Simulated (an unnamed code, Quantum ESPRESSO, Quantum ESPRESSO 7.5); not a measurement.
# honeycomb SnS, 2 layers, AB' stacking: response to a perpendicular field

Wanted: polarisability and gap of honeycomb SnS, 2 layers, AB' stacking against a perpendicular field.

Program: Quantum ESPRESSO 7.5. Level of theory: plane-wave DFT, PBE, GBRV ultrasoft pseudopotentials (geometry and cross-check by the unnamed code with PAW datasets; geometry under PBE-D3(BJ)). Results are calculated unless marked as measured.

### 1. Set-up

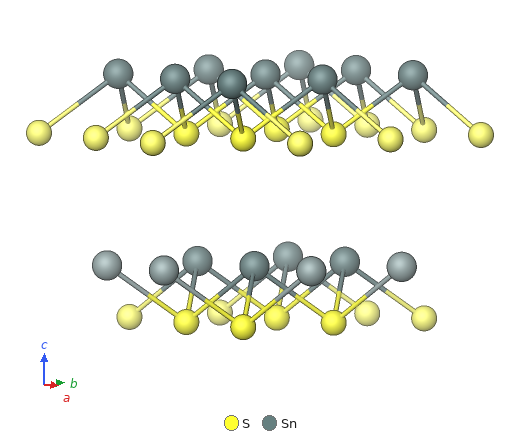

Start, viewed from the side, with the c axis up; sulfur yellow, tin teal. 2×2×1 cells are drawn. Some periodic images of atoms are drawn too.

The cell holds 4 atoms: 2 S and 2 Sn. Cell: a = 3.750 Å, b = 3.750 Å, c = 23.220 Å, α = 90.0°, β = 90.0°, γ = 120.0°. It derives from SnS. Vacuum lies along c.

This sheet is a model structure: its symmetry is held, and its stability is not tested here.

### 2. Relaxation with the unnamed code

A relaxation in the unnamed code fixes the structure of this slab for the runs on it.

input.yaml reads:

```yaml
crystal:
  lattice:
    - [3.75, 0.0, 0.0]
    - [-1.875, 3.2475952642, 0.0]
    - [0.0, 0.0, 23.22]
  atoms:
    - { symbol: S, position: [0.6666666667, 0.3333333333, 0.3660637382] }
    - { symbol: Sn, position: [0.3333333333, 0.6666666667, 0.4289405685] }
    - { symbol: S, position: [0.6666666667, 0.3333333333, 0.5710594315] }
    - { symbol: Sn, position: [0.0, 0.0, 0.6339362618] }
kpoints:
  mp_grid: { grid: [12, 12, 1] }
hamiltonian:
  xc: pbe
  dispersion: d3bj
scf:
  occupations: { method: fermi_dirac, width: 0.05 }
  convergence: { dr2_threshold: 1.0e-08 }
efield:
  axis: 3
  dipole_correction: true
  ramp_position: 0.97
  ramp_width: 0.04
relax:
  f_tol: 0.01
  cell: { fix: [c, alpha, beta] }
output:
  write_potential: true
  write_density: true
  volumetric_format: npy
```

Launch:

```
$ dft run input.yaml --threads 4 --pin off --max-ram 8192MiB --backend cpu --events-out ev --progress --plain --runs-dir out
```

Numbers of over 12 decimals in the logs are rounded to 6 here.

What it wrote:

```text
Warning: relax.cell: scf.convergence.dr2_threshold = 1e-8 eV is looser than the 4e-10 eV advised for a relaxation that steers and ends on the stress (1e-10 eV for each atom of the cell: 4). What an SCF threshold leaves in a stress goes as its square root, and in the free energy as the threshold itself, and one threshold admits the most on a small cell: [figures from the program's tests cut] Set scf.convergence.dr2_threshold to 4e-10 eV or tighter. The threshold is an SCF's pass mark: one that does not reach it within its budget of iterations ends unconverged, or closes short of it on a stop that the run arms, and scf.convergence.dr2_threshold's page says what that costs each kind of run
Engine: dft, aarch64-unknown-linux-gnu
Pseudopotentials: kind: paw
Pseudopotential: S, paw, valence charge 6, recommended cutoff 420 eV (normal), S.paw
Pseudopotential: Sn, paw, valence charge 14, recommended cutoff 420 eV (normal), Sn.paw
Functional definition: PBE
  parameter kappa = 0.804
  parameter beta = 0.066725
  exchange = pbe_x(kappa = kappa, mu = beta*pi^2/3)
  correlation = pbe_c(beta = beta)
Crystal: 4 atoms, lattice volume = 282.784 Å³
Basis set: ecut = 420 eV, 5549 PW (Γ), exchange–correlation on 54×54×320 points (8 copies of the dense FFT grid, shifted against one another)
Bands: 24, of which v1, the nominal top of the filled ones, is band 20 counted from 1 (19 counted from 0)
Symmetry: 6 space group operations
Space group: P3m1 (ITA 156), of the structure as read, at distance tolerance 6.6e-5 Å
k-points: 19 of 144 (time reversal used)
Non-local potential: S, projectors of the file, l = 0: 2, l = 1: 2, l = 2: 2
Non-local potential: Sn, projectors of the file, l = 0: 2, l = 1: 2, l = 2: 2, l = 3: 2
PAW form: soft (Blöchl's): semilocal exchange-correlation on the pseudo side does not see the compensation charge
PAW one-centre angular grid: S, 110 points (default); XC on 64 Gauss nodes
PAW one-centre angular grid: Sn, 590 points (default); XC on 64 Gauss nodes
Initial density: superposition of atomic densities (neutral atoms: chi_scale 0, normalization atom), corrected by the library's trained network
Initial wavefunctions: pseudopotential atomic-orbital guess
Functional: x = pbe(κ = 0.804, μ = 0.219515), c = pbe(β = 0.066725)
SCF iter   1: F=—  HF=-13854.786479 eV  |F-HF|=—  |Δ(HF+E_count)|=         —  Δρ=2.15e-3  dr2=6.56e-2  ethr=1.77e-3  p=0.129 e·Å  D=8.26e-2 V/Å  ΔV_dip=-1.92 eV  dr2_dipole=4.91e-4  V_vac-E_F(+/−)=3.61/5.53 eV  ⟨swp⟩=8.6  Hψ=2520  notcnv=0
efield: sawtooth ramp at fractional position 0.9700 (set: `efield.ramp_position`, or a place that a band, a saddle search or an elastic batch's reference lends), width 0.0400; the density the first Hamiltonian is built on has a dipole p = 0.129 e·Å; the dipole correction subtracts the counter field D = 8.26e-2 V/Å, which shifts the + side's vacuum level by -1.92 eV against the − side's; the planar-averaged density in the ramp window peaks in size at 8.0e-6 e/Å³
preconditioner: auto → Resta (q_TF=auto, 1.969 Å⁻¹)  ε∞=1.8  [insulator: Δε(μ)=1.272 eV  Ē_g=15.993 eV  σ=0.050 eV  W_gap=1.00  n_scr=32 (ndim 8)  ℏωp=14.0 eV  f_vac=0.570  D(μ)=0.00/eV (n_scr^D=0)  ε∞_Penn≈1.8  vacuum switching on, ρ_ref=1.9e-2 e/Å³]
SCF iter   2: F=—  HF=-13854.767794 eV  |F-HF|=—  |Δ(HF+E_count)|=   1.87e-2  Δρ=1.05e-3  dr2=9.70e-3  ethr=1.64e-4  p=0.140 e·Å  D=8.96e-2 V/Å  ΔV_dip=-2.08 eV  dr2_dipole=2.96e-4  V_vac-E_F(+/−)=3.75/5.83 eV  ⟨swp⟩=3.0  Hψ=868  notcnv=0
SCF iter   3: F=—  HF=-13854.768141 eV  |F-HF|=—  |Δ(HF+E_count)|=   3.47e-4  Δρ=7.22e-4  dr2=9.50e-3  ethr=2.42e-5  p=0.148 e·Å  D=9.50e-2 V/Å  ΔV_dip=-2.21 eV  dr2_dipole=7.62e-4  V_vac-E_F(+/−)=3.67/5.87 eV  ⟨swp⟩=2.2  Hψ=663  notcnv=0
SCF iter   4: F=—  HF=-13854.767093 eV  |F-HF|=—  |Δ(HF+E_count)|=   1.05e-3  Δρ=3.68e-4  dr2=6.42e-4  ethr=2.37e-5  p=0.141 e·Å  D=9.03e-2 V/Å  ΔV_dip=-2.10 eV  dr2_dipole=7.41e-5  V_vac-E_F(+/−)=3.78/5.88 eV  ⟨swp⟩=2.1  Hψ=553  notcnv=0
SCF iter   5: F=—  HF=-13854.767520 eV  |F-HF|=—  |Δ(HF+E_count)|=   4.27e-4  Δρ=2.24e-4  dr2=8.33e-4  ethr=1.60e-6  p=0.146 e·Å  D=9.31e-2 V/Å  ΔV_dip=-2.16 eV  dr2_dipole=2.62e-4  V_vac-E_F(+/−)=3.77/5.94 eV  ⟨swp⟩=3.1  Hψ=823  notcnv=0
SCF iter   6: F=—  HF=-13854.767459 eV  |F-HF|=—  |Δ(HF+E_count)|=   6.02e-5  Δρ=7.40e-5  dr2=1.14e-5  ethr=1.60e-6  p=0.142 e·Å  D=9.11e-2 V/Å  ΔV_dip=-2.11 eV  dr2_dipole=3.00e-10  V_vac-E_F(+/−)=3.80/5.91 eV  ⟨swp⟩=2.0  Hψ=536  notcnv=0
SCF iter   7: F=—  HF=-13854.767365 eV  |F-HF|=—  |Δ(HF+E_count)|=   9.45e-5  Δρ=1.92e-5  dr2=1.29e-6  ethr=2.86e-8  p=0.142 e·Å  D=9.10e-2 V/Å  ΔV_dip=-2.11 eV  dr2_dipole=2.91e-8  V_vac-E_F(+/−)=3.80/5.92 eV  ⟨swp⟩=2.0  Hψ=741  notcnv=0
SCF iter   8: F=—  HF=-13854.767380 eV  |F-HF|=—  |Δ(HF+E_count)|=   1.53e-5  Δρ=6.73e-6  dr2=1.25e-7  ethr=3.23e-9  p=0.142 e·Å  D=9.10e-2 V/Å  ΔV_dip=-2.11 eV  dr2_dipole=1.41e-10  V_vac-E_F(+/−)=3.81/5.92 eV  ⟨swp⟩=2.0  Hψ=741  notcnv=0
SCF iter   9: F=—  HF=-13854.767380 eV  |F-HF|=—  |Δ(HF+E_count)|=   1.22e-7  Δρ=2.14e-6  dr2=1.89e-8  ethr=3.13e-10  p=0.142 e·Å  D=9.10e-2 V/Å  ΔV_dip=-2.11 eV  dr2_dipole=3.78e-10  V_vac-E_F(+/−)=3.80/5.92 eV  ⟨swp⟩=2.0  Hψ=742  notcnv=0
SCF iter  10: F=-13854.767380 eV  HF=-13854.767380 eV  |F-HF|=1.18e-9  |Δ(HF+E_count)|=   3.95e-9  Δρ=6.91e-7  dr2=1.80e-9  ethr=2.50e-11  p=0.142 e·Å  D=9.10e-2 V/Å  ΔV_dip=-2.11 eV  dr2_dipole=6.52e-11  V_vac-E_F(+/−)=3.80/5.92 eV  ⟨swp⟩=8.9  Hψ=3096  notcnv=0
SCF 1 converged in 10 iterations: F = -13854.767380 eV  dr2 = 1.80e-9
  greatest PAW one-centre occupation: 0.992 electrons in one spin orbital (limit 2), on the Sn atom at site 1 (counted from 0), in its partial waves of l = 2
relax step   1: F+E_penalty+E_count = -13854.76738028 eV  Δ(F+E_penalty+E_count) = +0.000e0 eV  max|allowed force component| = 7.085e-2 eV/Å  Δτ_max = 0.0000 Å  P = -0.171 GPa  Ω = 282.784 Å³  fix = [c, alpha, beta]  reactions: c -0.157 GPa  (10 SCF iters, accepted)
Crystal: 4 atoms, lattice volume = 279.546 Å³
Basis set: ecut = 420 eV, 5477 PW (Γ), exchange–correlation on 54×54×320 points (8 copies of the dense FFT grid, shifted against one another)
Initial density: handed on by an earlier stage of this run
Initial wavefunctions: those handed on with the density
iter 1 solved again at ethr=1.98e-4 eV; its pass at ethr=3.10e-3 eV (dr2=7.92e-2 eV) is discarded
[...]
SCF iter   7: F=—  HF=-13854.779031 eV  |F-HF|=—  |Δ(HF+E_count)|=   1.72e-5  Δρ=7.83e-6  dr2=1.76e-7  ethr=4.93e-9  p=0.135 e·Å  D=8.68e-2 V/Å  ΔV_dip=-2.02 eV  dr2_dipole=5.17e-9  V_vac-E_F(+/−)=3.81/5.83 eV  ⟨swp⟩=2.5  Hψ=735  notcnv=0
SCF iter   8: F=-13854.779031 eV  HF=-13854.779031 eV  |F-HF|=4.41e-9  |Δ(HF+E_count)|=   9.23e-8  Δρ=1.66e-6  dr2=8.71e-9  ethr=2.50e-11  p=0.135 e·Å  D=8.68e-2 V/Å  ΔV_dip=-2.02 eV  dr2_dipole=2.44e-10  V_vac-E_F(+/−)=3.81/5.83 eV  ⟨swp⟩=8.3  Hψ=3532  notcnv=0
SCF 3 converged in 8 iterations: F = -13854.779031 eV  dr2 = 8.71e-9
relax step   3: F+E_penalty+E_count = -13854.77903090 eV  Δ(F+E_penalty+E_count) = -1.164e-3 eV  max|allowed force component| = 9.177e-2 eV/Å  Δτ_max = 0.0605 Å  P = +0.052 GPa  Ω = 280.388 Å³  energy of the carried Pulay correction = +1.688e-4 eV  fix = [c, alpha, beta]  reactions: c +0.075 GPa  (8 SCF iters, accepted)
[...]
relax step   4: F+E_penalty+E_count = -13854.77958613 eV  Δ(F+E_penalty+E_count) = -5.552e-4 eV  max|allowed force component| = 9.793e-3 eV/Å  Δτ_max = 0.0161 Å  P = +0.007 GPa  Ω = 280.215 Å³  energy of the carried Pulay correction = +1.811e-4 eV  fix = [c, alpha, beta]  reactions: c +0.003 GPa  (7 SCF iters, accepted)
Basis set: ecut = 420 eV, 5477 PW (Γ), exchange–correlation on 50×50×320 points (8 copies of the dense FFT grid, shifted against one another)
Initial wavefunctions: pseudopotential atomic-orbital guess (no wavefunctions were taken with the density)
iter 1 solved again at ethr=1.05e-6 eV; its pass at ethr=3.10e-3 eV (dr2=4.21e-4 eV) is discarded
SCF iter   1: F=—  HF=-13854.779452 eV  |F-HF|=—  |Δ(HF+E_count)|=         —  Δρ=5.33e-6  dr2=1.86e-8  ethr=1.05e-6  p=0.136 e·Å  D=8.77e-2 V/Å  ΔV_dip=-2.04 eV  dr2_dipole=2.54e-12  V_vac-E_F(+/−)=3.81/5.85 eV  ⟨swp⟩=4.0  Hψ=4090  notcnv=0
efield: sawtooth ramp at fractional position 0.9700 (set: `efield.ramp_position`, or a place that a band, a saddle search or an elastic batch's reference lends), width 0.0400; the density the first Hamiltonian is built on has a dipole p = 0.136 e·Å; the dipole correction subtracts the counter field D = 8.77e-2 V/Å, which shifts the + side's vacuum level by -2.04 eV against the − side's; the planar-averaged density in the ramp window peaks in size at 7.7e-8 e/Å³
eigensolver tolerance schedule: the retry pair's looser diagonalisation over-reported the residual by 22681.80 of it (diagonalisation noise at an unbounded share of the residual, at the tolerance the schedule requests for it); recorded, not acted on — ethr = c·dr2/N_el stays at c = 1.0e-1
preconditioner: auto → Resta (q_TF=auto, 1.972 Å⁻¹)  ε∞=1.8  [insulator: Δε(μ)=0.765 eV  Ē_g=15.959 eV  σ=0.050 eV  W_gap=1.00  n_scr=32 (ndim 8)  ℏωp=14.0 eV  f_vac=0.582  D(μ)=0.00/eV (n_scr^D=0)  ε∞_Penn≈1.8  vacuum switching on, ρ_ref=1.8e-2 e/Å³]
SCF iter   2: F=—  HF=-13854.779408 eV  |F-HF|=—  |Δ(HF+E_count)|=   4.42e-5  Δρ=2.63e-6  dr2=7.41e-9  ethr=2.50e-11  p=0.136 e·Å  D=8.77e-2 V/Å  ΔV_dip=-2.04 eV  dr2_dipole=4.38e-10  V_vac-E_F(+/−)=3.81/5.85 eV  ⟨swp⟩=10.2  Hψ=4386  notcnv=0
SCF iter   3: F=—  HF=-13854.779408 eV  |F-HF|=—  |Δ(HF+E_count)|=   1.05e-8  Δρ=1.28e-6  dr2=1.18e-8  ethr=1.85e-11  p=0.136 e·Å  D=8.77e-2 V/Å  ΔV_dip=-2.04 eV  dr2_dipole=3.51e-9  V_vac-E_F(+/−)=3.81/5.85 eV  ⟨swp⟩=2.0  Hψ=608  notcnv=0
SCF iter   4: F=-13854.779408 eV  HF=-13854.779408 eV  |F-HF|=4.12e-9  |Δ(HF+E_count)|=  9.37e-10  Δρ=5.45e-7  dr2=3.37e-9  ethr=1.85e-11  p=0.136 e·Å  D=8.77e-2 V/Å  ΔV_dip=-2.04 eV  dr2_dipole=1.59e-9  V_vac-E_F(+/−)=3.81/5.85 eV  ⟨swp⟩=7.1  Hψ=2876  notcnv=0
SCF 5 converged in 4 iterations: F = -13854.779408 eV  dr2 = 3.37e-9
relax step   5: F+E_penalty+E_count = -13854.77940809 eV  Δ(F+E_penalty+E_count) = +1.780e-4 eV  max|allowed force component| = 9.924e-3 eV/Å  Δτ_max = 0.0000 Å  P = +0.007 GPa  Ω = 280.215 Å³  fix = [c, alpha, beta]  reactions: c +0.003 GPa  stress off target by 9.32e-3 GPa on what of the cell is left free  SCF on the basis re-selected at this cell (its energy is not comparable with the rows above)  (4 SCF iters)
basis re-selected at this cell: Δ(F+E_penalty+E_count) = +1.780e-4 eV, ΔP = -0.000 GPa vs the last step (what re-selecting the basis moved, of the pressure what is left beyond the Pulay correction that the steps carried, after the strain that the cell walked since its last selection, with what the two solves' SCF thresholds leave and, on support functions, any second-order correction that the steps lacked; it is no measure of the basis error at this ecutwfc). The dense FFT grid was sized anew with the basis: this SCF ran on 25×25×160 points, the steps before it on 27×27×160, so part of this shift can come from that change (see relax.cell in the input reference). [rest of the remark cut]
SCF converged after 4 iterations
Free energy (F): -13854.779408 eV
Harris-Foulkes:  -13854.779408 eV  (|F-HF|=4.12e-9)
Internal energy: -13854.779356 eV  (E = F + TS)
E sigma→0 (E₀):  -13854.779382 eV
Entropy (-TS):   -0.000052 eV (-0.013 meV/atom)
Fermi energy:    -0.214638 eV
Dipole field:    D = 0.087767 V/Å  (p = 0.135913 e·Å, saw-weighted, corrected)
Work function:   Φ+ = 3.8080 eV   Φ− = 5.8459 eV
Levels:          The Fermi level and band energies are counted from a zero that moves with the ramp; work functions are not
--- Per-component energies (eV) ---
  E_band       = -552.290792
  E_kinetic    = 583.328803
  E_local      = -21733.012089  (includes V_loc(G=0)·N_el)
  E_nonlocal   = -7.413506
  E_hartree    = 10843.858435
  E_xc         = -958.611212
  E_vxc        = -365.397642  (∫ρ·V_xc dr)
  E_paw        = -9470.312599  (= ΣΔE_a)
  E_vpaw       = -715.681493  (= ΣTr[D̂ρ^β])
  E_aug_tail   = 0.000002  (compensation charges beyond the density's cutoff)
  E_efield     = 0.005964  (sawtooth field / dipole correction)
  E_vefield    = -1.833105  (∫n·V_field dr)
  E_ewald      = 6888.305319
  E_disp       = -0.928473  (pairwise vdW)
  E_smearing   = -0.000052  (= −TS)
  E_closure    = -0.000000  (closes the sum)
  Σ components = -13854.779408   (vs F -13854.779408, Δ=0.00e0)
--- Forces (eV/Å), atoms counted from 1 ---
  atom   1  S     -0.00000000     0.00000000    -0.00986561
  atom   2  Sn     0.00000000    -0.00000000     0.00992400
  atom   3  S     -0.00000000    -0.00000000     0.00271999
  atom   4  Sn     0.00000000     0.00000000    -0.00277923
  max |Σ_I F_I| component: 8.38e-7 eV/Å
--- Stress (GPa, compression-positive) ---
        0.009323      -0.000000      -0.000000
       -0.000000       0.009323       0.000000
       -0.000000       0.000000       0.002550
  P = ⅓ Tr σ = 0.0071 GPa (0.071 kbar)
--- Band table (eV; the first three rows and the last of 19) ---
  k-point 0: bands = [... 16 lower, -2.4695, -1.4972, -1.4972, -0.7994, 0.8648, 2.3894, 3.2980, 3.5133]
  k-point 1: bands = [... 16 lower, -2.4638, -1.9292, -1.5846, -0.6910, 1.1759, 2.5896, 3.2261, 3.4279]
  k-point 2: bands = [... 16 lower, -2.7784, -2.2867, -1.8070, -0.6432, 1.4785, 2.4408, 2.9444, 3.6577]
  k-point 18: bands = [... 16 lower, -4.1799, -2.9051, -2.4231, -1.5241, 0.5741, 1.3845, 1.9145, 3.7213]
--- Relaxed structure (4 steps of the walk, 4 accepted, 1 SCFs on fresh bases) ---
  F+E_penalty+E_count = -13854.77940809 eV   max|allowed force component| = 9.924e-3 eV/Å   (the final SCF, on the basis selected at the relaxed cell)
  cell:  # Å, volume = 280.2147 Å³
    - [3.732923, 0, 0]
    - [-1.866462, 3.232806, 0]
    - [0, 0, 23.22]
  atoms:
    - { symbol: S, position: [0.666667, 0.333333, 0.372253] }
    - { symbol: Sn, position: [0.333333, 0.666667, 0.435110] }
    - { symbol: S, position: [0.666667, 0.333333, 0.564579] }
    - { symbol: Sn, position: [-3.7048606390768997e-17, -1.8503717076008872e-17, 0.628057] }
```

The job ended after 13 s (4 threads of Arm Neoverse V2, shared host; peak memory 0.57 GiB; 49 s of CPU time).

Step by step:

```csv
step,energy less that of the first step (eV),largest force component (eV/Å),pressure (GPa),volume (Å³)
1,0.0000,0.0709,-0.17,282.78
2,-0.0105,0.0923,0.00,279.55
3,-0.0117,0.0918,0.05,280.39
4,-0.0122,0.0098,0.01,280.21
5*,-0.0120,0.0099,0.01,280.21
```

Relaxation steps marked * repeat the geometry before them on a plane-wave basis chosen anew for their cell, so energy and pressure can jump there.

Forces are held to the 6 operations that the run works with; a distortion that breaks them can't arise in this run.

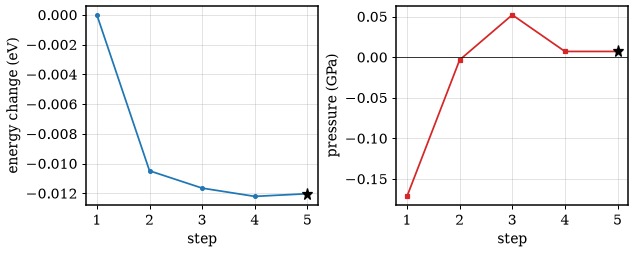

Energy and pressure along the relaxation. Stars mark steps on a basis chosen anew.

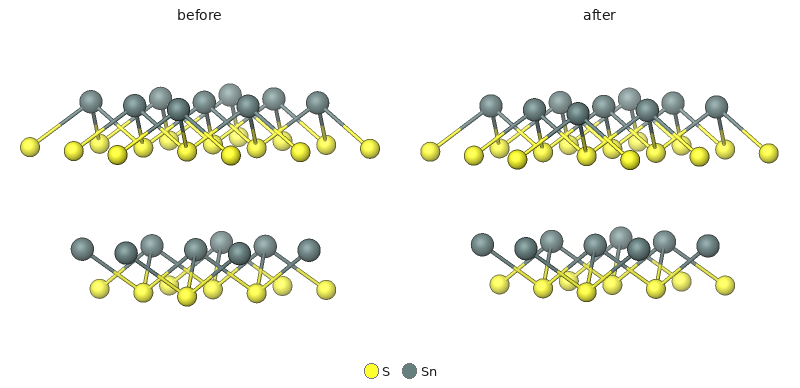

Before and after, at one scale.

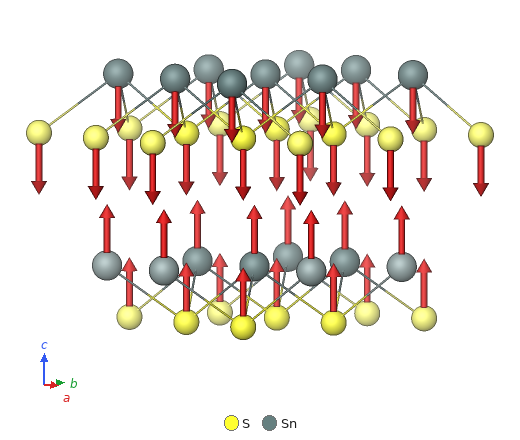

Displacements in the relaxation, exaggerated, measured against the changing cell; the longest in the cell stands for 0.15 Å. 2×2×1 cells are drawn. Some periodic images of atoms are drawn too.

```csv
cell as run,before,after,change
a (Å),3.750,3.733,-0.5 %
b (Å),3.750,3.733,-0.5 %
```

The atoms that moved most (Å, along periodic axes as changes of fractional coordinates times the final cell, across vacuum about the mean position):

```csv
atom,dx,dy,dz,length
S3,0.000,0.000,-0.150,0.150
S1,0.000,0.000,0.144,0.144
Sn2,0.000,0.000,0.143,0.143
Sn4,0.000,0.000,-0.137,0.137
```

Final coordinates:

```xyz
4
Lattice="3.7329 0.0000 0.0000 -1.8665 3.2328 0.0000 0.0000 0.0000 23.2200" Properties=species:S:1:pos:R:3
S     1.8665    1.0776    8.6437
Sn    0.0000    2.1552   10.1033
S     1.8665    1.0776   13.1095
Sn    0.0000    0.0000   14.5835
```

Numbers from this step:

```
free energy                                                      : -13854.7794 eV
Fermi energy                                                     : -0.2146 eV
gap by band count                                                : 0.7648 eV
symmetry operations                                              : 6
dipole along the normal                                          : 0.1359 e·Å
vacuum level at the upper face over a Fermi level inside the gap : 3.808 eV
vacuum level at the lower face over a Fermi level inside the gap : 5.846 eV
```

(Continued in part 2 of 6.)

[Logs are printed without paths, hosts, clocks, repeated set-up lines and the standing remarks that a program may print on its own settings, such as how far it seeks lower states.]

[Hosts, paths, dates, database ids (printed as entryN), source tags and the programs' standing remarks are cut or masked in the printed files.]

[Maps of the electrostatic potential energy from the unnamed code leave out the sawtooth potential of an applied field or a dipole correction, so their vacuum need not be flat; planar profiles and work functions include it.]
